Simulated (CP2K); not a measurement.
Consider 2-methylimidazole at its PBE geometry (Å).

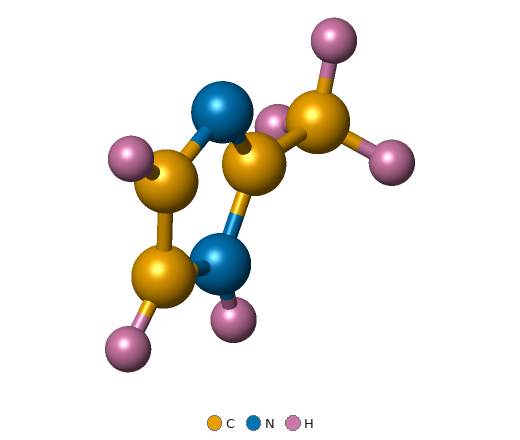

The molecule (carbon orange, nitrogen blue, hydrogen pink).

```xyz
12

C     1.8688    0.0178    0.3657
C     0.3911    0.1252    0.1933
N    -0.4129    0.9598    0.8403
C    -1.6857    0.7080    0.3638
C    -1.6615   -0.2880   -0.5855
N    -0.3294   -0.6517   -0.6840
H     2.1826    0.7499    1.1169
H     2.4082    0.2292   -0.5700
H     2.1735   -0.9826    0.7082
H    -2.5443    1.2606    0.7307
H    -2.4332   -0.7597   -1.1818
H     0.0430   -1.3686   -1.2977
```

Method: CP2K XAS_TDP, all-electron GAPW, PBEh(45%), aug-cc-pVDZ, TDA, GW2X-corrected core level, no relativity.

**Question.** Predict the bright core excitations at the C K edge.

Leading lines: C1 290.51 eV, C2 288.53 eV, C4 288.31 eV and C5 288.41 eV. The leading line of an atom is its first one with 35 % of the strongest within 2.5 eV of its lowest line over the strength cut. Core ionisation energies at this level: C2 293.02, C4 291.89, C1 292.50 and C5 292.31 eV.

The first six lines of each atom with a strength over 0.0015:

| atom | energy (eV) | states | strength, one atom | above the computed threshold |
| --- | --- | --- | --- | --- |
| C1 (bonded to C and 3 H) | 290.28 | 1 | 0.0054 |  |
|  | 290.51 | 1 | 0.0099 |  |
|  | 291.28 | 1 | 0.0070 |  |
|  | 291.50 | 1 | 0.0159 |  |
|  | 291.60 | 1 | 0.0093 |  |
|  | 292.62 | 1 | 0.0015 | yes |
| C2 (bonded to C and 2 N) | 288.53 | 1 | 0.0590 |  |
|  | 291.96 | 1 | 0.0022 |  |
|  | 292.74 | 1 | 0.0056 |  |
|  | 292.86 | 1 | 0.0021 |  |
|  | 293.58 | 1 | 0.0018 | yes |
|  | 293.63 | 1 | 0.0051 | yes |
| C4 (bonded to C, N and H) | 288.31 | 1 | 0.0519 |  |
|  | 290.27 | 1 | 0.0050 |  |
|  | 290.47 | 1 | 0.0023 |  |
|  | 290.69 | 1 | 0.0041 |  |
|  | 291.55 | 2 | 0.0021 |  |
|  | 292.25 | 1 | 0.0023 | yes |
| C5 (bonded to C, N and H) | 288.41 | 1 | 0.0501 |  |
|  | 290.15 | 1 | 0.0097 |  |
|  | 290.99 | 1 | 0.0036 |  |
|  | 291.79 | 1 | 0.0025 |  |
|  | 292.24 | 1 | 0.0024 |  |
|  | 292.34 | 1 | 0.0054 | yes |

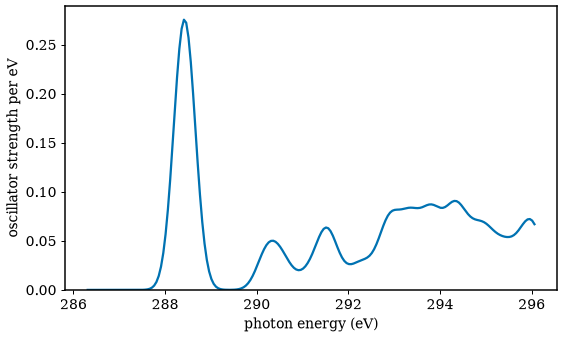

All atoms added, broadened by 0.5 eV.

Lines are vertical, at one geometry, with no vibrational structure. GW2X ionisation energies and lines can be off by 1 to 2 eV either way, and a good line position may hide errors that cancel. These values hold no scalar relativity, about 0.1 eV for C 1s. Rydberg lines, and the discretised continuum above threshold, depend on the basis and the box.

Run time: 39 s on 2 threads of Arm Neoverse V1, shared host (CP2K, core-level spectrum, PBEh(45%), all-electron, C4H6N2, 12 atoms, basis aug-cc-pVDZ).

[Banner, clock and machine lines of the logs are left out without a mark of their own.]

[Logs are printed without paths, hosts, clocks, repeated set-up lines and the standing remarks that a program may print on its own settings, such as how far it seeks lower states.]

[Hosts, paths, dates, database ids (printed as entryN), source tags and the programs' standing remarks are cut or masked in the printed files.]
